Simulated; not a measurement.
Run report: ScTiN2, single-point calculation

ScTiN2 (P4/mmm, 4 atoms in the cell), computed with DFT, PBEsol, paw_fr, spin-orbit coupling.

The structure was made by a generator, so it may or may not be a known phase. The run did not end well. Figures and captions count atoms from 1; the log counts them from 0 in places.

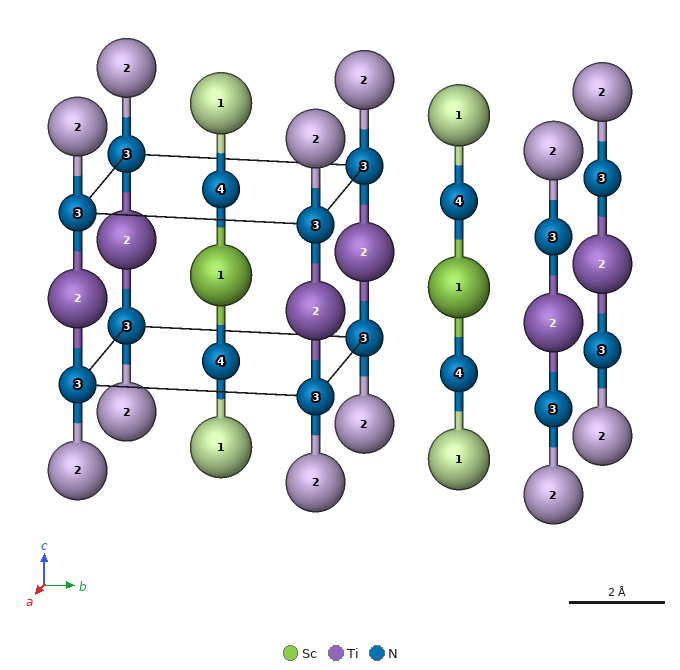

**Figure 1.** The structure (ball-and-stick view of the cell of the calculation, repeated 1 × 2 × 1, seen slightly off an axis; neighbours outside the cell are drawn fainter; atoms are numbered from 1 in the order of the input). An atom can appear more than once, as a periodic image.

## Input
```yaml
crystal:
  lattice:
    - [5.1484906726, 0.0, 0.0]
    - [0.0, 5.1484906726, 0.0]
    - [0.0, 0.0, 3.7600095766]
  atoms:
    - { symbol: Sc, position: [0.5, 0.5, 0.5] }
    - { symbol: Ti, position: [0.0, 0.0, 0.5] }
    - { symbol: "N", position: [0.0, 0.0, 0.0] }
    - { symbol: "N", position: [0.5, 0.5, 0.0] }
kpoints:
  mp_grid: { grid: [10, 10, 12] }
hamiltonian:
  xc: pbesol
  pseudopotentials: { kind: paw_fr }
scf:
  occupations: { method: gaussian, width: 0.1 }
output:
  forces: true
  eigenvalues: true
  stress: true
magnetization:
  noncollinear: true
  spin_orbit: true
```

Run on 1 thread of Arm Neoverse V1, 24 GiB of memory available, shared host.

Launched with:
```bash
dft run input.yaml --threads 1 --pin off --max-ram 2560MiB --backend cpu --events-out ev --progress --plain --runs-dir out
```

## Log
```
Engine: dft, aarch64-unknown-linux-gnu
Pseudopotentials: kind: paw_fr
Pseudopotential: Sc, paw_fr, valence charge 11, recommended cutoff 420 eV (normal), Sc.paw#standard-fr
Pseudopotential: Ti, paw_fr, valence charge 12, recommended cutoff 420 eV (normal), Ti.paw#standard-fr
Pseudopotential: N, paw_fr, valence charge 5, recommended cutoff 420 eV (normal), N.paw#standard-fr
Functional definition: PBEsol
  exchange = pbesol_x
  correlation = pbesol_c
non-collinear run that drives no moment, with spin-orbit: no starting moment large enough to seed its density (crystal.atoms[].spin), no starting occupations that ask for one, no magnetisation constraint and no magnetic field, so the semilocal B_xc is pinned to zero
Crystal: 4 atoms, lattice volume = 99.666 Å³
Basis set: ecut = 420 eV, 1965 PW (Γ), exchange–correlation on 72×72×54 points (8 copies of the dense FFT grid, shifted against one another)
Bands: 42, of which v1, the nominal top of the filled ones, is band 33 counted from 1 (32 counted from 0)
Symmetry: 16 space group operations + 16 with time reversal
Magnetic group: BNS 123.340 (UNI 1000), of the structure as read, at distance tolerance 4.6e-5 Å
k-points: 147 of 1200
Projection manifold: j_resolved (fully-relativistic pseudo-atomic orbitals)
Non-local potential: Sc, projectors of the file, l = 0: 3, l = 1: 4, l = 2: 6, l = 3: 2
Non-local potential: Ti, projectors of the file, l = 0: 3, l = 1: 4, l = 2: 6, l = 3: 2
Non-local potential: N, projectors of the file, l = 0: 2, l = 1: 4, l = 2: 2
PAW form: soft (Blöchl's): semilocal exchange-correlation on the pseudo side does not see the compensation charge
PAW frozen core: Sc, regenerated for the run's functional, and the local potential with it (the file was generated under x = pbe(κ = 0.804, μ = 0.2195149727645171), c = pbe(β = 0.06672455060314922))
PAW frozen core: Ti, regenerated for the run's functional, and the local potential with it (the file was generated under x = pbe(κ = 0.804, μ = 0.2195149727645171), c = pbe(β = 0.06672455060314922))
PAW frozen core: N, regenerated for the run's functional, and the local potential with it (the file was generated under x = pbe(κ = 0.804, μ = 0.2195149727645171), c = pbe(β = 0.06672455060314922))
PAW one-centre angular grid: Sc, 590 points (default); XC on 96 Gauss nodes
PAW one-centre angular grid: Ti, 590 points (default); XC on 96 Gauss nodes
PAW one-centre angular grid: N, 110 points (default); XC on 64 Gauss nodes
Initial density: superposition of atomic densities (chi_scale 0.1, normalization cell, long waves kept (reshape's long-wave potential 0.01 eV rms))
Initial wavefunctions: pseudopotential atomic-orbital guess
Functional: x = pbesol(κ = 0.804, μ = 0.12345679012345678), c = pbesol(β = 0.046)
SCF iter   1: F=—  HF=-5342.716517 eV  |F-HF|=—  |Δ(HF+E_count)|=         —  Δρ=9.26e-2  dr2=1.51e1  dr2_m=0.00e0 (ungated)  ethr=3.10e-3  |M|=0.00e0 ∫|m|=0.00e0 μB  |m|>n=0.0e0 m-floor=0.0e0 τ_xc=0.0e0  β_m=0.30  ⟨swp⟩=5.2  Hψ=14443  notcnv=0
preconditioner: auto → Kerker (q_TF=auto, 2.269 Å⁻¹)  [metal: Δε(μ)=0.021 eV  Ē_g=6.520 eV  σ=0.100 eV  W_gap=0.12  n_scr=18 (ndim 8)  ℏωp=15.3 eV  f_vac=0.004  D(μ)=2.11/eV (n_scr^D=10)]
spin=Noncollinear: Kerker preconditioning applied to the charge; magnetization (m_x, m_y, m_z) channels mix plain (no charge-response kernel on spin).
SCF iter   2: F=—  HF=-5340.346841 eV  |F-HF|=—  |Δ(HF+E_count)|=    2.37e0  Δρ=5.16e-2  dr2=4.05e0  dr2_m=0.00e0 (ungated)  ethr=3.10e-3  |M|=0.00e0 ∫|m|=0.00e0 μB  |m|>n=0.0e0 m-floor=0.0e0 τ_xc=0.0e0  β_m=0.38  ⟨swp⟩=3.0  Hψ=5965  notcnv=0  defer=376
SCF iter   3: F=—  HF=-5339.586688 eV  |F-HF|=—  |Δ(HF+E_count)|=   7.60e-1  Δρ=3.21e-2  dr2=1.26e0  dr2_m=0.00e0 (ungated)  ethr=3.10e-3  |M|=0.00e0 ∫|m|=0.00e0 μB  |m|>n=0.0e0 m-floor=0.0e0 τ_xc=0.0e0  β_m=0.46  ⟨swp⟩=3.8  Hψ=6512  notcnv=0  defer=202
SCF iter   4: F=—  HF=-5339.428117 eV  |F-HF|=—  |Δ(HF+E_count)|=   1.59e-1  Δρ=2.73e-2  dr2=1.56e0  dr2_m=0.00e0 (ungated)  ethr=3.10e-3  |M|=0.00e0 ∫|m|=0.00e0 μB  |m|>n=0.0e0 m-floor=0.0e0 τ_xc=0.0e0  β_m=0.48  ⟨swp⟩=2.5  Hψ=4891  notcnv=0  defer=146
SCF iter   5: F=—  HF=-5339.289976 eV  |F-HF|=—  |Δ(HF+E_count)|=   1.38e-1  Δρ=1.57e-2  dr2=3.58e-1  dr2_m=0.00e0 (ungated)  ethr=3.10e-3  |M|=0.00e0 ∫|m|=0.00e0 μB  |m|>n=0.0e0 m-floor=0.0e0 τ_xc=0.0e0  β_m=0.62  ⟨swp⟩=2.6  Hψ=4748  notcnv=0  defer=164
SCF iter   6: F=—  HF=-5339.264099 eV  |F-HF|=—  |Δ(HF+E_count)|=   2.59e-2  Δρ=9.16e-3  dr2=9.15e-2  dr2_m=0.00e0 (ungated)  ethr=1.08e-3  |M|=0.00e0 ∫|m|=0.00e0 μB  |m|>n=0.0e0 m-floor=0.0e0 τ_xc=0.0e0  β_m=0.52  ⟨swp⟩=2.4  Hψ=4302  notcnv=0  defer=178
SCF iter   7: F=—  HF=-5339.252927 eV  |F-HF|=—  |Δ(HF+E_count)|=   1.12e-2  Δρ=3.66e-3  dr2=1.34e-2  dr2_m=0.00e0 (ungated)  ethr=2.77e-4  |M|=0.00e0 ∫|m|=0.00e0 μB  |m|>n=0.0e0 m-floor=0.0e0 τ_xc=0.0e0  β_m=0.76  ⟨swp⟩=2.1  Hψ=4413  notcnv=0  defer=176
SCF iter   8: F=—  HF=-5339.252716 eV  |F-HF|=—  |Δ(HF+E_count)|=   2.10e-4  Δρ=2.12e-3  dr2=2.28e-3  dr2_m=0.00e0 (ungated)  ethr=4.06e-5  |M|=0.00e0 ∫|m|=0.00e0 μB  |m|>n=0.0e0 m-floor=0.0e0 τ_xc=0.0e0  β_m=0.68  ⟨swp⟩=2.1  Hψ=4066  notcnv=0  defer=174
SCF iter   9: F=—  HF=-5339.252519 eV  |F-HF|=—  |Δ(HF+E_count)|=   1.97e-4  Δρ=1.10e-3  dr2=8.10e-4  dr2_m=0.00e0 (ungated)  ethr=6.91e-6  |M|=0.00e0 ∫|m|=0.00e0 μB  |m|>n=0.0e0 m-floor=0.0e0 τ_xc=0.0e0  β_m=0.84  ⟨swp⟩=1.9  Hψ=3343  notcnv=0  defer=174
SCF iter  10: F=—  HF=-5339.252538 eV  |F-HF|=—  |Δ(HF+E_count)|=   1.86e-5  Δρ=5.26e-4  dr2=3.60e-4  dr2_m=0.00e0 (ungated)  ethr=2.45e-6  |M|=0.00e0 ∫|m|=0.00e0 μB  |m|>n=0.0e0 m-floor=0.0e0 τ_xc=0.0e0  β_m=0.75  ⟨swp⟩=2.1  Hψ=3519  notcnv=0  defer=174
SCF iter  11: F=—  HF=-5339.252527 eV  |F-HF|=—  |Δ(HF+E_count)|=   1.09e-5  Δρ=1.54e-4  dr2=3.02e-5  dr2_m=0.00e0 (ungated)  ethr=1.09e-6  |M|=0.00e0 ∫|m|=0.00e0 μB  |m|>n=0.0e0 m-floor=0.0e0 τ_xc=0.0e0  β_m=0.72  ⟨swp⟩=2.0  Hψ=3837  notcnv=0  defer=174
SCF iter  12: F=—  HF=-5339.252528 eV  |F-HF|=—  |Δ(HF+E_count)|=   8.76e-7  Δρ=2.76e-5  dr2=7.65e-7  dr2_m=0.00e0 (ungated)  ethr=9.14e-8  |M|=0.00e0 ∫|m|=0.00e0 μB  |m|>n=0.0e0 m-floor=0.0e0 τ_xc=0.0e0  β_m=0.86  ⟨swp⟩=1.9  Hψ=3560  notcnv=0  defer=178
SCF iter  13: F=—  HF=-5339.252529 eV  |F-HF|=—  |Δ(HF+E_count)|=   5.74e-7  Δρ=1.25e-5  dr2=2.25e-7  dr2_m=0.00e0 (ungated)  ethr=2.32e-9  |M|=0.00e0 ∫|m|=0.00e0 μB  |m|>n=0.0e0 m-floor=0.0e0 τ_xc=0.0e0  β_m=0.91  ⟨swp⟩=2.0  Hψ=3973  notcnv=0  defer=178
```

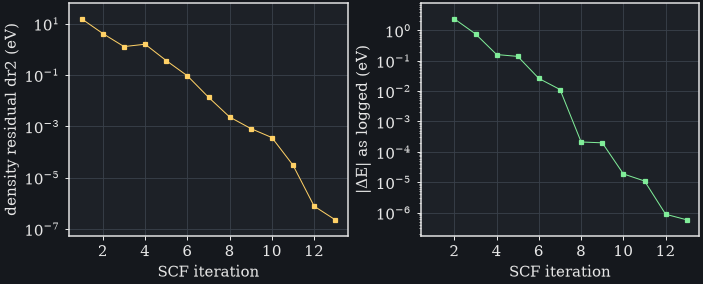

**Figure 2.** Convergence of the self-consistent field: density residual dr2 and size of the energy change against the SCF iteration. The run ended after 13 iterations.

```
Error: SIGTERM received: cancelled by the caller after 13 completed SCF iterations
```

## What the run reported

| quantity | value |
| --- | --- |
| outcome | stopped at the time limit |
| space group (tolerance 0.01 Å) | P4/mmm (123) |
| wall time | 1.8 min |
| peak memory | 1.1 GiB |

## What went wrong

Settings chosen away from the usual ones: hamiltonian.xc set to pbesol (from pbe); hamiltonian.pseudopotentials set to {"kind": "paw_fr"}; magnetization set to {"noncollinear": true, "spin_orbit": true}; basis.ecutwfc removed. The run was cut off by its time limit, so the output is incomplete.
